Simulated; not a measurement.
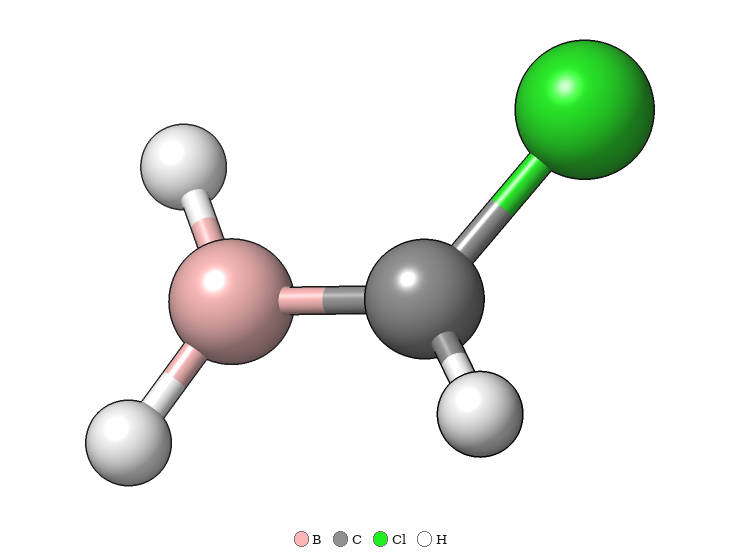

Source: calculation with the program.

The picture shows a molecular structure as a ball-and-stick model.

State: neutral, doublet.

Question: Which formula does it have?

Answer: CH3BCl, 6 atoms: 1 carbon, 3 hydrogen, 1 boron and 1 chlorine.

Question: What is the point group of this geometry?

Answer: Cs.

Cost: the run behind this (6 atoms in its input) took 10 s of wall time on 2 threads of Arm Neoverse V2. The host was shared, so the time is rough. The program was a development build.
